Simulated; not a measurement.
**Run report: Al4Cu, geometry relaxation (part 1 of 2)**

The run: geometry relaxation of Al4Cu (P-6m2, 10 atoms in the cell). Method and program: DFT PBE, scalar-relativistic, plane waves, PAW, no spin polarisation.

The structure was made by a generator, so it may or may not be a known phase. Figures and captions count atoms from 1; the log counts them from 0 in places.

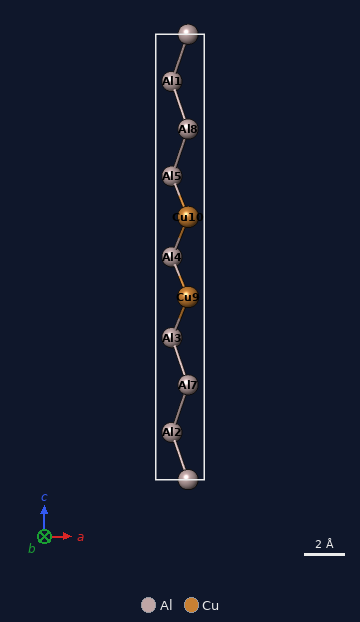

*The starting structure (ball-and-stick view of the cell of the calculation, along the b axis; atoms are numbered from 1 in the order of the input). An atom can appear more than once, as a periodic image.*

Near neighbours in the periodic cell (some may lie outside the picture): Al has 12 Al at 2.82 to 2.90 Å; Al has 9 Al at 2.82 to 2.88 Å and 3 Cu at 2.62 Å; Al has 6 Al at 2.82 Å and 6 Cu at 2.59 Å; Cu has 6 Al at 2.59 to 2.62 Å and 6 Cu at 2.82 Å.

**Results in brief**

| quantity | value |
| --- | --- |
| outcome | converged |
| space group (tolerance 0.01 Å) | P-6m2 (187) |
| electrons treated | 62 |
| free energy | −17550.6850 eV |
| Fermi energy | 9.428 eV |
| gap on the k-point mesh | none (metallic) |
| pressure | 0.00 GPa |
| final volume | 155.08 Å³ |
| largest force (length of the vector) at the end | under 0.001 eV/Å |
| final cell | a = 2.828 Å, b = 2.828 Å, c = 22.387 Å, α = 90.00°, β = 90.00°, γ = 120.00° |
| hardware | 4 threads of Arm Neoverse V1, 24 GiB of memory available, shared host |
| wall time | 94 s (CPU time 5.8 min) |
| peak memory | 0.73 GiB |

**The input**
```yaml
crystal:
  lattice:
    - [2.8240860971, -2.89e-08, 0.0]
    - [-1.4120430235, 2.445730317, 0.0]
    - [0.0, 0.0, 22.4309483]
  atoms:
    - { symbol: Al, position: [0.3333333333, 0.6666666667, 0.894049] }
    - { symbol: Al, position: [0.3333333333, 0.6666666667, 0.105951] }
    - { symbol: Al, position: [0.3333333333, 0.6666666667, 0.318691] }
    - { symbol: Al, position: [0.3333333333, 0.6666666667, 0.5] }
    - { symbol: Al, position: [0.3333333333, 0.6666666667, 0.681309] }
    - { symbol: Al, position: [0.6666666667, 0.3333333333, 0.0] }
    - { symbol: Al, position: [0.6666666667, 0.3333333333, 0.212814] }
    - { symbol: Al, position: [0.6666666667, 0.3333333333, 0.787186] }
    - { symbol: Cu, position: [0.6666666667, 0.3333333333, 0.410054] }
    - { symbol: Cu, position: [0.6666666667, 0.3333333333, 0.589946] }
basis:
  ecutwfc: 420
kpoints:
  mp_grid: { grid: [18, 18, 2] }
hamiltonian:
  xc: pbe
scf:
  occupations: { method: fermi_dirac, width: 0.15 }
output:
  forces: true
  stress: true
  eigenvalues: true
  write_density: true
  write_potential: true
  elf: true
  volumetric_format: npy
relax:
  adjacent_minimum: "off"
  f_tol: 0.001
  max_steps: 60
  cell: { stress_tol: 0.01 }
```

Launched with:
```bash
dft run input.yaml --threads 4 --pin off --max-ram 8192MiB --backend cpu --events-out ev --progress --plain --runs-dir out
```

**Output**
```
band count auto-derived: 42 (N_el = 62.0; filled up to band 31; 41 by the electrons, moments and atoms)
Engine: dft, aarch64-unknown-linux-gnu
Pseudopotentials: kind: paw
Pseudopotential: Al, paw, valence charge 3, recommended cutoff 420 eV (normal), Al.paw
Pseudopotential: Cu, paw, valence charge 19, recommended cutoff 420 eV (normal), Cu.paw
Functional definition: PBE
  parameter kappa = 0.804
  parameter beta = 0.06672455060314922
  exchange = pbe_x(kappa = kappa, mu = beta*pi^2/3)
  correlation = pbe_c(beta = beta)
Crystal: 10 atoms, lattice volume = 154.930 Å³
Basis set: ecut = 420 eV, 3039 PW (Γ), exchange–correlation on 40×40×300 points (8 copies of the dense FFT grid, shifted against one another)
Bands: 42, of which v1, the nominal top of the filled ones, is band 31 counted from 1 (30 counted from 0)
Symmetry: 12 space group operations
Space group: P-6m2 (ITA 187), of the structure as read, at distance tolerance 5.4e-5 Å
k-points: 74 of 648 (time reversal used)
Non-local potential: Al, projectors of the file, l = 0: 2, l = 1: 2, l = 2: 1
Non-local potential: Cu, projectors of the file, l = 0: 3, l = 1: 2, l = 2: 3, l = 3: 1
PAW form: soft (Blöchl's): semilocal exchange-correlation on the pseudo side does not see the compensation charge
PAW one-centre angular grid: Al, 110 points (default); XC on 64 Gauss nodes
PAW one-centre angular grid: Cu, 590 points (default); XC on 64 Gauss nodes
Initial density: superposition of atomic densities (neutral atoms: chi_scale 0, normalization atom), corrected by the library's trained network
Initial wavefunctions: pseudopotential atomic-orbital guess
Functional: x = pbe(κ = 0.804, μ = 0.2195149727645171), c = pbe(β = 0.06672455060314922)
SCF iter   1: F=—  HF=-17550.689833 eV  |F-HF|=—  |Δ(HF+E_count)|=         —  Δρ=2.24e-3  dr2=3.01e-1  ethr=1.77e-3  ⟨swp⟩=7.3  Hψ=14039  notcnv=0  defer=8
preconditioner: auto → Kerker (q_TF=auto, 2.342 Å⁻¹)  [metal: Δε(μ)=0.020 eV  Ē_g=7.303 eV  σ=0.150 eV  W_gap=0.03  n_scr=16 (ndim 8)  ℏωp=20.2 eV  f_vac=0.000  D(μ)=3.90/eV (n_scr^D=14)]
SCF iter   2: F=—  HF=-17550.687097 eV  |F-HF|=—  |Δ(HF+E_count)|=   2.74e-3  Δρ=1.46e-3  dr2=1.14e-1  ethr=4.86e-4  ⟨swp⟩=1.0  Hψ=3700  notcnv=0  defer=9
SCF iter   3: F=—  HF=-17550.684672 eV  |F-HF|=—  |Δ(HF+E_count)|=   2.42e-3  Δρ=7.14e-4  dr2=2.34e-3  ethr=1.84e-4  ⟨swp⟩=1.0  Hψ=3039  notcnv=0  defer=9
SCF iter   4: F=—  HF=-17550.684552 eV  |F-HF|=—  |Δ(HF+E_count)|=   1.20e-4  Δρ=1.34e-4  dr2=8.70e-4  ethr=3.77e-6  ⟨swp⟩=2.0  Hψ=3591  notcnv=0  defer=9
SCF iter   5: F=—  HF=-17550.684537 eV  |F-HF|=—  |Δ(HF+E_count)|=   1.49e-5  Δρ=1.95e-4  dr2=1.26e-4  ethr=1.40e-6  ⟨swp⟩=1.0  Hψ=3039  notcnv=0  defer=9
SCF iter   6: F=—  HF=-17550.684529 eV  |F-HF|=—  |Δ(HF+E_count)|=   7.98e-6  Δρ=2.80e-5  dr2=3.58e-6  ethr=2.04e-7  ⟨swp⟩=1.8  Hψ=3347  notcnv=0  defer=9
SCF iter   7: F=—  HF=-17550.684511 eV  |F-HF|=—  |Δ(HF+E_count)|=   1.84e-5  Δρ=5.70e-6  dr2=1.95e-7  ethr=5.77e-9  ⟨swp⟩=2.2  Hψ=4570  notcnv=0  defer=9
SCF iter   8: F=-17550.684511 eV  HF=-17550.684511 eV  |F-HF|=3.37e-9  |Δ(HF+E_count)|=   1.18e-8  Δρ=1.50e-6  dr2=5.70e-9  ethr=1.61e-10  ⟨swp⟩=10.4  Hψ=18167  notcnv=0
SCF 1 converged in 8 iterations: F = -17550.684511 eV  dr2 = 5.70e-9
  greatest PAW one-centre occupation: 1.000 electrons in one spin orbital (limit 2), on the Cu atom at site 9 (counted from 0), in its partial waves of l = 0
relax step   1: F+E_penalty+E_count = -17550.68451060 eV  Δ(F+E_penalty+E_count) = +0.000e0 eV  max|allowed force component| = 1.988e-2 eV/Å  Δτ_max = 0.0000 Å  P = +0.090 GPa  Ω = 154.930 Å³  (8 SCF iters, dr2 threshold 1.00e-7 eV, accepted)
Crystal: 10 atoms, lattice volume = 155.075 Å³
Initial density: handed on by an earlier stage of this run
Initial wavefunctions: those handed on with the density
iter 1 solved again at ethr=2.02e-5 eV; its pass at ethr=3.10e-3 eV (dr2=1.25e-2 eV) is discarded
SCF iter   1: F=—  HF=-17550.685258 eV  |F-HF|=—  |Δ(HF+E_count)|=         —  Δρ=5.57e-4  dr2=1.25e-2  ethr=2.02e-5  ⟨swp⟩=1.1  Hψ=12165  notcnv=0
preconditioner: auto → Kerker (q_TF=auto, 2.342 Å⁻¹)  [metal: Δε(μ)=0.014 eV  Ē_g=7.331 eV  σ=0.150 eV  W_gap=0.02  n_scr=16 (ndim 8)  ℏωp=20.2 eV  f_vac=0.000  D(μ)=3.93/eV (n_scr^D=14)]
SCF iter   2: F=—  HF=-17550.685056 eV  |F-HF|=—  |Δ(HF+E_count)|=   2.03e-4  Δρ=2.62e-4  dr2=4.66e-3  ethr=2.01e-5  ⟨swp⟩=1.0  Hψ=3108  notcnv=0
SCF iter   3: F=—  HF=-17550.684957 eV  |F-HF|=—  |Δ(HF+E_count)|=   9.82e-5  Δρ=3.83e-4  dr2=4.83e-4  ethr=7.52e-6  ⟨swp⟩=1.0  Hψ=3108  notcnv=0
SCF iter   4: F=—  HF=-17550.684919 eV  |F-HF|=—  |Δ(HF+E_count)|=   3.84e-5  Δρ=3.83e-5  dr2=6.51e-6  ethr=7.78e-7  ⟨swp⟩=2.1  Hψ=3612  notcnv=0
SCF iter   5: F=—  HF=-17550.684904 eV  |F-HF|=—  |Δ(HF+E_count)|=   1.49e-5  Δρ=7.93e-6  dr2=4.80e-7  ethr=1.05e-8  ⟨swp⟩=2.4  Hψ=4656  notcnv=0
SCF iter   6: F=-17550.684904 eV  HF=-17550.684904 eV  |F-HF|=6.10e-8  |Δ(HF+E_count)|=   2.57e-9  Δρ=2.78e-6  dr2=6.80e-8  ethr=1.22e-10  ⟨swp⟩=9.5  Hψ=17842  notcnv=0
SCF 2 converged in 6 iterations: F = -17550.684904 eV  dr2 = 6.80e-8
relax step   2: F+E_penalty+E_count = -17550.68490418 eV  Δ(F+E_penalty+E_count) = -3.936e-4 eV  max|allowed force component| = 5.726e-3 eV/Å  Δτ_max = 0.0070 Å  P = +0.004 GPa  Ω = 155.075 Å³  energy of the carried Pulay correction = -6.585e-5 eV  (6 SCF iters, dr2 threshold 7.57e-8 eV, accepted)
Crystal: 10 atoms, lattice volume = 155.102 Å³
iter 1 solved again at ethr=3.07e-7 eV; its pass at ethr=3.10e-3 eV (dr2=1.90e-4 eV) is discarded
SCF iter   1: F=—  HF=-17550.684954 eV  |F-HF|=—  |Δ(HF+E_count)|=         —  Δρ=1.05e-4  dr2=1.91e-4  ethr=3.07e-7  ⟨swp⟩=2.1  Hψ=14400  notcnv=0
preconditioner: auto → Kerker (q_TF=auto, 2.342 Å⁻¹)  [metal: Δε(μ)=0.014 eV  Ē_g=7.325 eV  σ=0.150 eV  W_gap=0.02  n_scr=16 (ndim 8)  ℏωp=20.2 eV  f_vac=0.000  D(μ)=3.92/eV (n_scr^D=14)]
SCF iter   2: F=—  HF=-17550.684952 eV  |F-HF|=—  |Δ(HF+E_count)|=   2.70e-6  Δρ=6.13e-5  dr2=7.93e-5  ethr=3.07e-7  ⟨swp⟩=1.0  Hψ=3108  notcnv=0
SCF iter   3: F=—  HF=-17550.684935 eV  |F-HF|=—  |Δ(HF+E_count)|=   1.64e-5  Δρ=6.11e-5  dr2=3.82e-6  ethr=1.28e-7  ⟨swp⟩=1.0  Hψ=3110  notcnv=0
SCF iter   4: F=—  HF=-17550.684939 eV  |F-HF|=—  |Δ(HF+E_count)|=   3.60e-6  Δρ=7.62e-6  dr2=2.17e-7  ethr=6.16e-9  ⟨swp⟩=2.2  Hψ=4675  notcnv=0
iter 5 did not close the SCF: its close was put off for the readings that it lacked (scf_convergence_deferred on its scf_iter line)
SCF iter   5: F=-17550.684939 eV  HF=-17550.684939 eV  |F-HF|=6.85e-9  |Δ(HF+E_count)|=   2.54e-8  Δρ=1.77e-6  dr2=7.88e-9  ethr=3.51e-10  ⟨swp⟩=1.4  Hψ=3338  notcnv=0
SCF iter   6: F=-17550.684939 eV  HF=-17550.684939 eV  |F-HF|=8.08e-10  |Δ(HF+E_count)|=   1.04e-9  Δρ=5.00e-7  dr2=7.00e-10  ethr=1.27e-11  ⟨swp⟩=6.0  Hψ=15936  notcnv=0
SCF 3 converged in 6 iterations: F = -17550.684939 eV  dr2 = 7.00e-10
relax step   3: F+E_penalty+E_count = -17550.68493869 eV  Δ(F+E_penalty+E_count) = -3.451e-5 eV  max|allowed force component| = 3.260e-3 eV/Å  Δτ_max = 0.0019 Å  P = -0.013 GPa  Ω = 155.102 Å³  energy of the carried Pulay correction = -7.795e-5 eV  (6 SCF iters, dr2 threshold 9.83e-9 eV, accepted)
Crystal: 10 atoms, lattice volume = 155.079 Å³
iter 1 solved again at ethr=4.68e-8 eV; its pass at ethr=3.10e-3 eV (dr2=2.90e-5 eV) is discarded
SCF iter   1: F=—  HF=-17550.684958 eV  |F-HF|=—  |Δ(HF+E_count)|=         —  Δρ=8.56e-5  dr2=2.99e-5  ethr=4.68e-8  ⟨swp⟩=2.5  Hψ=14419  notcnv=0
preconditioner: auto → Kerker (q_TF=auto, 2.342 Å⁻¹)  [metal: Δε(μ)=0.016 eV  Ē_g=7.326 eV  σ=0.150 eV  W_gap=0.03  n_scr=16 (ndim 8)  ℏωp=20.2 eV  f_vac=0.000  D(μ)=3.92/eV (n_scr^D=14)]
SCF iter   2: F=—  HF=-17550.684957 eV  |F-HF|=—  |Δ(HF+E_count)|=   1.91e-6  Δρ=3.07e-5  dr2=6.00e-6  ethr=4.68e-8  ⟨swp⟩=1.0  Hψ=3108  notcnv=0
SCF iter   3: F=—  HF=-17550.684954 eV  |F-HF|=—  |Δ(HF+E_count)|=   2.17e-6  Δρ=2.92e-5  dr2=3.38e-6  ethr=9.68e-9  ⟨swp⟩=2.1  Hψ=3891  notcnv=0
SCF iter   4: F=—  HF=-17550.684954 eV  |F-HF|=—  |Δ(HF+E_count)|=   7.15e-8  Δρ=5.02e-6  dr2=9.84e-8  ethr=5.45e-9  ⟨swp⟩=1.4  Hψ=3530  notcnv=0
SCF iter   5: F=—  HF=-17550.684954 eV  |F-HF|=—  |Δ(HF+E_count)|=   1.54e-8  Δρ=1.94e-6  dr2=3.70e-9  ethr=1.59e-10  ⟨swp⟩=2.3  Hψ=4382  notcnv=0
SCF iter   6: F=-17550.684954 eV  HF=-17550.684954 eV  |F-HF|=7.64e-11  |Δ(HF+E_count)|=  2.66e-10  Δρ=5.11e-7  dr2=3.28e-10  ethr=4.99e-12  ⟨swp⟩=6.3  Hψ=14254  notcnv=0
SCF 4 converged in 6 iterations: F = -17550.684954 eV  dr2 = 3.28e-10
relax step   4: F+E_penalty+E_count = -17550.68495439 eV  Δ(F+E_penalty+E_count) = -1.570e-5 eV  max|allowed force component| = 2.818e-3 eV/Å  Δτ_max = 0.0006 Å  P = +0.003 GPa  Ω = 155.079 Å³  energy of the carried Pulay correction = -6.761e-5 eV  (6 SCF iters, dr2 threshold 3.09e-9 eV, accepted)
Crystal: 10 atoms, lattice volume = 155.083 Å³
iter 1 solved again at ethr=1.74e-8 eV; its pass at ethr=3.10e-3 eV (dr2=1.08e-5 eV) is discarded
SCF iter   1: F=—  HF=-17550.684956 eV  |F-HF|=—  |Δ(HF+E_count)|=         —  Δρ=3.89e-5  dr2=1.08e-5  ethr=1.74e-8  ⟨swp⟩=1.4  Hψ=11944  notcnv=0
SCF iter   2: F=—  HF=-17550.684957 eV  |F-HF|=—  |Δ(HF+E_count)|=   1.09e-6  Δρ=2.11e-5  dr2=4.14e-6  ethr=1.73e-8  ⟨swp⟩=1.0  Hψ=3108  notcnv=0
SCF iter   3: F=—  HF=-17550.684954 eV  |F-HF|=—  |Δ(HF+E_count)|=   2.94e-6  Δρ=4.36e-6  dr2=2.29e-7  ethr=6.67e-9  ⟨swp⟩=1.0  Hψ=3108  notcnv=0
SCF iter   4: F=—  HF=-17550.684954 eV  |F-HF|=—  |Δ(HF+E_count)|=  5.89e-10  Δρ=3.55e-6  dr2=1.31e-8  ethr=3.69e-10  ⟨swp⟩=1.1  Hψ=3138  notcnv=0
SCF iter   5: F=—  HF=-17550.684954 eV  |F-HF|=—  |Δ(HF+E_count)|=   3.00e-9  Δρ=1.52e-6  dr2=6.04e-9  ethr=2.11e-11  ⟨swp⟩=2.1  Hψ=5086  notcnv=0
SCF iter   6: F=—  HF=-17550.684954 eV  |F-HF|=—  |Δ(HF+E_count)|=  4.55e-10  Δρ=6.90e-7  dr2=1.50e-9  ethr=9.75e-12  ⟨swp⟩=1.0  Hψ=3108  notcnv=0
SCF iter   7: F=-17550.684954 eV  HF=-17550.684954 eV  |F-HF|=1.24e-10  |Δ(HF+E_count)|=  1.09e-10  Δρ=1.66e-7  dr2=1.19e-10  ethr=1.00e-12  ⟨swp⟩=5.4  Hψ=12394  notcnv=0
SCF 5 converged in 7 iterations: F = -17550.684954 eV  dr2 = 1.19e-10
relax step   5: F+E_penalty+E_count = -17550.68495412 eV  Δ(F+E_penalty+E_count) = +2.625e-7 eV  max|allowed force component| = 1.214e-4 eV/Å  Δτ_max = 0.0004 Å  P = +0.000 GPa  Ω = 155.083 Å³  energy of the carried Pulay correction = -6.942e-5 eV  (7 SCF iters, dr2 threshold 4.96e-10 eV, accepted)
Initial wavefunctions: pseudopotential atomic-orbital guess (no wavefunctions were taken with the density)
iter 1 solved again at ethr=2.20e-6 eV; its pass at ethr=3.10e-3 eV (dr2=1.36e-3 eV) is discarded
SCF iter   1: F=—  HF=-17550.685023 eV  |F-HF|=—  |Δ(HF+E_count)|=         —  Δρ=7.11e-5  dr2=1.90e-7  ethr=2.20e-6  ⟨swp⟩=2.2  Hψ=18961  notcnv=0
eigensolver tolerance schedule: the retry pair's looser diagonalisation over-reported the residual by 7165.91 of it (diagonalisation noise at an unbounded share of the residual, at the tolerance the schedule requests for it); recorded, not acted on — ethr = c·dr2/N_el stays at c = 1.0e-1
SCF iter   2: F=—  HF=-17550.685033 eV  |F-HF|=—  |Δ(HF+E_count)|=   1.00e-5  Δρ=3.60e-5  dr2=4.84e-8  ethr=3.07e-10  ⟨swp⟩=2.8  Hψ=6141  notcnv=0
SCF iter   3: F=—  HF=-17550.685038 eV  |F-HF|=—  |Δ(HF+E_count)|=   4.10e-6  Δρ=7.11e-6  dr2=2.73e-9  ethr=7.81e-11  ⟨swp⟩=1.0  Hψ=3140  notcnv=0
SCF iter   4: F=—  HF=-17550.685038 eV  |F-HF|=—  |Δ(HF+E_count)|=   1.62e-7  Δρ=1.11e-6  dr2=1.44e-9  ethr=4.41e-12  ⟨swp⟩=2.1  Hψ=5213  notcnv=0
SCF iter   5: F=—  HF=-17550.685038 eV  |F-HF|=—  |Δ(HF+E_count)|=  1.67e-10  Δρ=1.71e-7  dr2=4.04e-11  ethr=2.33e-12  ⟨swp⟩=2.1  Hψ=4073  notcnv=0
SCF iter   6: F=-17550.685038 eV  HF=-17550.685038 eV  |F-HF|=3.64e-12  |Δ(HF+E_count)|=    0.00e0  Δρ=3.31e-8  dr2=2.87e-12  ethr=1.00e-12  ⟨swp⟩=5.7  Hψ=13309  notcnv=0
SCF 6 converged in 6 iterations: F = -17550.685038 eV  dr2 = 2.87e-12
  greatest PAW one-centre occupation: 1.000 electrons in one spin orbital (limit 2), on the Cu atom at site 8 (counted from 0), in its partial waves of l = 0
relax step   6: F+E_penalty+E_count = -17550.68503767 eV  Δ(F+E_penalty+E_count) = -8.354e-5 eV  max|allowed force component| = 1.246e-4 eV/Å  Δτ_max = 0.0000 Å  P = +0.001 GPa  Ω = 155.083 Å³  stress off target by 5.51e-3 GPa  SCF on the basis re-selected at this cell (its energy is not comparable with the rows above)  (6 SCF iters)
```

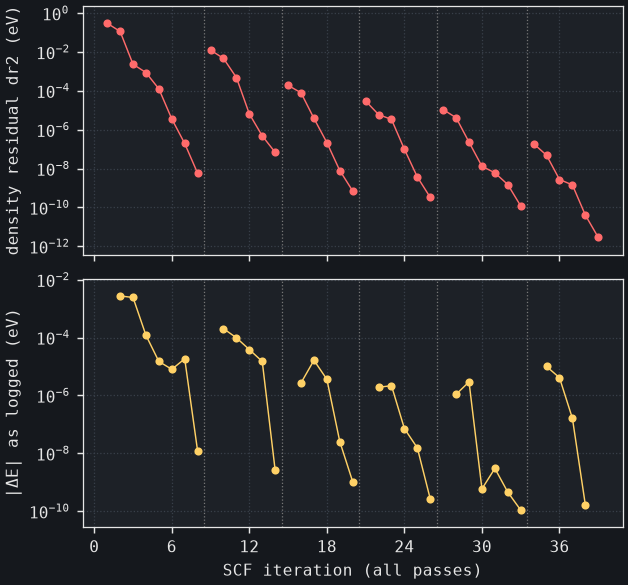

*Convergence of the self-consistent field: density residual dr2 and size of the energy change against the SCF iteration. The dotted lines part the SCF passes of the relaxation: geometry steps, rejected trials and re-solves on a re-selected basis.*

The 6 passes take 6 to 8 iterations each, 39 in all.
